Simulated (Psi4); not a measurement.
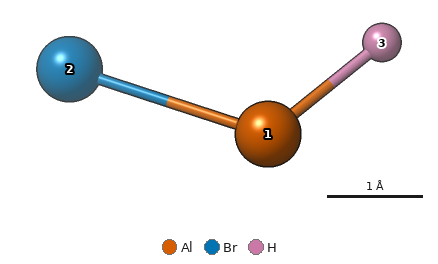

Fig. 1: The structure as given in the input (ball-and-stick view, seen at a tilt; atoms are numbered from 1 in the order of the input). Sticks mark near contacts.

Run report: AlHBr, property calculation (part 1 of 2)

- system: AlHBr, multiplicity 2, SMILES [AlH][Br]
- method: B3LYP/aug-pcseg-3, UKS (Psi4 1.11)

The geometry comes from this level: PBE0-D4/def2-TZVP.

### Input (run.py)
```python
import psi4

psi4.set_memory(1600000000)
psi4.set_num_threads(1)
psi4.core.set_output_file('output.dat', False)

geom = psi4.geometry("""
0 2
Al    -0.296700    -0.628000    -0.239100
Br     1.584500     0.008600     0.871100
H     -1.298900     0.554600    -0.645300
units angstrom
symmetry c1
""")

psi4.set_options(dict(reference='uks', puream=True, scf_type='df', dft_radial_points=99, dft_spherical_points=590, maxiter=150))

e, wfn = psi4.energy("b3lyp/aug-pcseg-3", return_wfn=True)
psi4.oeprop(wfn, "DIPOLE", "QUADRUPOLE", "MULLIKEN_CHARGES", "LOWDIN_CHARGES", title="B3LYP")
print('E =', round(e, 9))
for k, v in sorted(psi4.core.scalar_variables().items()):
    print(f'{k:45s} {v:18.10f}')
```

Hardware: 1 thread of Intel Xeon (Sapphire Rapids), 16 GiB of memory available, shared host.

Run as:
```bash
python run.py
```

### Log
```
=> Loading Basis Set <=

    Name: AUG-PCSEG-3
    Role: ORBITAL
    Keyword: BASIS

         ---------------------------------------------------------
                                   SCF
                              UKS Reference
                        1 Threads,   1525 MiB Core
         ---------------------------------------------------------

  ==> Geometry <==

    Molecular point group: c1
    Full point group: Cs

    Geometry (in Angstrom), charge = 0, multiplicity = 2:

       Center              X                  Y                   Z               Mass
    ------------   -----------------  -----------------  -----------------  -----------------
         AL          -1.601575801733    -0.483812590773    -0.000000000000    26.981538530000
         BR           0.581734145582     0.156401993531     0.000000000000    78.918337600000
         H           -2.675576022680     0.705502155375     0.000000000000     1.007825032230

  Running in c1 symmetry.

  Rotational constants: A =      8.55735  B =      0.15338  C =      0.15068 [cm^-1]
  Rotational constants: A = 256542.79389  B =   4598.17805  C =   4517.21319 [MHz]
  Nuclear repulsion =  115.724118745442127

  Charge       = 0
  Multiplicity = 2
  Electrons    = 49
  Nalpha       = 25
  Nbeta        = 24

  ==> Algorithm <==

  SCF Algorithm Type is DF.
  DIIS enabled.
  MOM disabled.
  Fractional occupation disabled.
  Guess Type is SAD.
  Energy threshold   = 1.00e-06
  Density threshold  = 1.00e-06
  Integral threshold = 1.00e-12

  ==> Primary Basis <==

  Basis Set: AUG-PCSEG-3
    Blend: AUG-PCSEG-3
    Number of shells: 63
    Number of basis functions: 231
    Number of Cartesian functions: 292
    Spherical Harmonics?: true
    Max angular momentum: 4

  ==> DFT Potential <==

   => LibXC <=

    Version 7.1.2

   => Composite Functional: B3LYP <=

    B3LYP Hyb-GGA Exchange-Correlation Functional

    Deriv               =              1
    GGA                 =           TRUE
    Meta                =          FALSE

    Exchange Hybrid     =           TRUE
    MP2 Hybrid          =          FALSE

   => Exchange Functionals <=

    0.0800   Slater exchange
    0.7200         Becke 88

   => Exact (HF) Exchange <=

    0.2000               HF

   => Correlation Functionals <=

    0.1900   Vosko, Wilk & Nusair (VWN5_RPA)
    0.8100   Lee, Yang & Parr

   => LibXC Density Thresholds  <==

    XC_HYB_GGA_XC_B3LYP:  1.00E-15

   => Molecular Quadrature <=

    Radial Scheme          =       TREUTLER
    Pruning Scheme         =           NONE
    Nuclear Scheme         =       TREUTLER

    Blocking Scheme        =         OCTREE
    BS radius alpha        =              1
    Pruning alpha          =              1
    Radial Points          =             99
    Spherical Points       =            590
    Total Points           =         172040
    Total Blocks           =           1391
    Max Points             =            256
    Max Functions          =            228
    Weights Tolerance      =       1.00E-15

   => Loading Basis Set <=

    Name: (AUG-PCSEG-3 AUX)
    Role: JKFIT
    Keyword: DF_BASIS_SCF

  ==> Integral Setup <==

  DFHelper Memory: AOs need 0.176 GiB; user supplied 0.184 GiB.
  SCF_SUBTYPE=INCORE selected. In-core MEM_DF algorithm will be used.
  Using in-core AOs.

  ==> MemDFJK: Density-Fitted J/K Matrices <==

    J tasked:                   Yes
    K tasked:                   Yes
    wK tasked:                   No
    Memory [MiB]:               187
    Algorithm:                 Core
    Schwarz Cutoff:           1E-12
    Mask sparsity (%):       1.6379
    Fitting Condition:        1E-10

   => Auxiliary Basis Set <=

  Basis Set: (AUG-PCSEG-3 AUX)
    Blend: DEF2-UNIVERSAL-JKFIT
    Number of shells: 104
    Number of basis functions: 412
    Number of Cartesian functions: 546
    Spherical Harmonics?: true
    Max angular momentum: 5

  Cached 100.0% of DFT collocation blocks in 0.934 [GiB].

  Minimum eigenvalue in the overlap matrix is 5.3309307948E-05.
  Reciprocal condition number of the overlap matrix is 6.9456540771E-06.
    Using symmetric orthogonalization.

  ==> Pre-Iterations <==

  SCF Guess: Superposition of Atomic Densities via on-the-fly atomic UHF (no occupation information).

   -------------------------
    Irrep   Nso     Nmo
   -------------------------
     A        231     231
   -------------------------
    Total     231     231
   -------------------------

  ==> Iterations <==

                           Total Energy        Delta E     RMS |[F,P]|

   @DF-UKS iter SAD: -2815.55903701899615   -2.81556e+03   0.00000e+00
   @DF-UKS iter   1: -2816.91337586517966   -1.35434e+00   7.24943e-03 ADIIS/DIIS
   @DF-UKS iter   2: -2816.67923137587059    2.34144e-01   8.03452e-03 ADIIS/DIIS
   @DF-UKS iter   3: -2817.30145230739572   -6.22221e-01   8.13829e-04 ADIIS/DIIS
   @DF-UKS iter   4: -2817.32498939637253   -2.35371e-02   3.41606e-04 ADIIS/DIIS
   @DF-UKS iter   5: -2817.32813227751967   -3.14288e-03   8.32020e-05 DIIS
   @DF-UKS iter   6: -2817.32830750340372   -1.75226e-04   6.34465e-06 DIIS
   @DF-UKS iter   7: -2817.32831075401918   -3.25062e-06   2.41309e-06 DIIS
   @DF-UKS iter   8: -2817.32831100210569   -2.48087e-07   7.68032e-07 DIIS
  Energy and wave function converged.

  ==> Post-Iterations <==

   Electrons on quadrature grid:
      Nalpha   =   24.9999998827 ; deviation = -1.173e-07
      Nbeta    =   23.9999999273 ; deviation = -7.268e-08
      Ntotal   =   48.9999998100 ; deviation = -1.900e-07

   @Spin Contamination Metric:   3.005154518E-03
   @S^2 Expected:                7.500000000E-01
   @S^2 Observed:                7.530051545E-01
   @S   Expected:                5.000000000E-01
   @S   Observed:                5.000000000E-01

    Orbital Energies [Eh]
    ---------------------

    Alpha Occupied:

       1A   -482.745966     2A    -62.428671     3A    -56.237764
       4A    -56.236587     5A    -56.236303     6A    -56.052475
       7A     -8.678442     8A     -6.502793     9A     -6.499246
      10A     -6.498346    11A     -4.170290    12A     -2.724774
      13A     -2.722361    14A     -2.718879    15A     -2.618223
      16A     -2.617267    17A     -2.616535    18A     -2.613720
      19A     -2.613679    20A     -0.769716    21A     -0.425561
      22A     -0.346981    23A     -0.312728    24A     -0.309958
      25A     -0.215394

    Alpha Virtual:

      26A     -0.081890    27A     -0.016705    28A     -0.003940
      29A      0.007402    30A      0.010660    31A      0.021141
      32A      0.024671    33A      0.035618    34A      0.039090
      35A      0.039538    36A      0.045676    37A      0.046670
      38A      0.061631    39A      0.065970    40A      0.074078
      41A      0.082284    42A      0.089498    43A      0.090021
      44A      0.097669    45A      0.105969    46A      0.107735
      47A      0.116544    48A      0.120030    49A      0.121043
      50A      0.128410    51A      0.137110    52A      0.143858
      53A      0.146648    54A      0.154839    55A      0.161988
      56A      0.163514    57A      0.178695    58A      0.185808
      59A      0.186954    60A      0.202446    61A      0.207192
      62A      0.213888    63A      0.214742    64A      0.216702
      65A      0.218285    66A      0.230601    67A      0.239437
      68A      0.241051    69A      0.249853    70A      0.257409
      71A      0.264869    72A      0.271476    73A      0.285684
      74A      0.291257    75A      0.297819    76A      0.310297
      77A      0.328465    78A      0.330617    79A      0.339408
      80A      0.359268    81A      0.360895    82A      0.363430
      83A      0.378552    84A      0.386539    85A      0.405451
      86A      0.408804    87A      0.420536    88A      0.421533
      89A      0.427811    90A      0.441666    91A      0.442401
      92A      0.459317    93A      0.463632    94A      0.463688
      95A      0.496023    96A      0.498404    97A      0.502052
      98A      0.504225    99A      0.527893   100A      0.561249
     101A      0.561261   102A      0.567143   103A      0.584927
     104A      0.603838   105A      0.608308   106A      0.618417
     107A      0.621922   108A      0.636421   109A      0.649200
     110A      0.654434   111A      0.658271   112A      0.665877
     113A      0.691699   114A      0.722036   115A      0.727399
     116A      0.774483   117A      0.786681   118A      0.802345
     119A      0.847413   120A      0.925056   121A      1.004409
     122A      1.007310   123A      1.047001   124A      1.059956
     125A      1.066118   126A      1.073882   127A      1.098651
     128A      1.119404   129A      1.163862   130A      1.175607
     131A      1.195437   132A      1.205450   133A      1.213382
     134A      1.236022   135A      1.256104   136A      1.262196
     137A      1.268526   138A      1.276742   139A      1.341043
     140A      1.351249   141A      1.358959   142A      1.375008
     143A      1.388400   144A      1.429243   145A      1.532785
     146A      1.536890   147A      1.663308   148A      1.667483
     149A      1.736380   150A      1.811572   151A      1.858826
     152A      1.914908   153A      1.968370   154A      1.991963
     155A      2.050444   156A      2.081625   157A      2.283341
     158A      2.369186   159A      2.373834   160A      2.465834
     161A      2.496957   162A      2.519916   163A      2.611548
     164A      2.621926   165A      2.626848   166A      2.703340
     167A      2.736367   168A      2.736517   169A      2.745151
     170A      2.747624   171A      2.833893   172A      2.900112
     173A      2.957708   174A      2.975609   175A      3.100543
     176A      3.237730   177A      3.241644   178A      3.281478
     179A      3.298521   180A      3.309299   181A      3.385185
     182A      3.432493   183A      3.440001   184A      3.470007
     185A      3.483049   186A      3.561381   187A      3.590768
     188A      3.616047   189A      3.654733   190A      3.659086
     191A      3.711308   192A      3.752250   193A      3.767822
     194A      3.806696   195A      3.826060   196A      3.897417
     197A      4.003918   198A      4.389847   199A      4.443964
     200A      4.445090   201A      4.482401   202A      4.488529
     203A      4.559474   204A      4.738598   205A      4.763471
     206A      5.084572   207A      5.145770   208A      5.190750
     209A      5.507040   210A      7.583296   211A      7.599345
     212A      7.840131   213A      7.874922   214A      8.090188
     215A      8.382683   216A      9.216113   217A      9.216746
     218A      9.306493   219A      9.315561   220A      9.672189
     221A      9.707946   222A     10.301605   223A     13.500500
     224A     13.537043   225A     13.559182   226A     13.744453
     227A     13.973988   228A     15.744880   229A     19.224666
     230A     19.265847   231A     19.556310

    Beta Occupied:
```

Cost: the Psi4 run behind this (3 atoms in its input) took 24 s of wall time on one thread of Intel Xeon Platinum 8488C (Sapphire Rapids). The machine was shared with other jobs, which can slow a run.
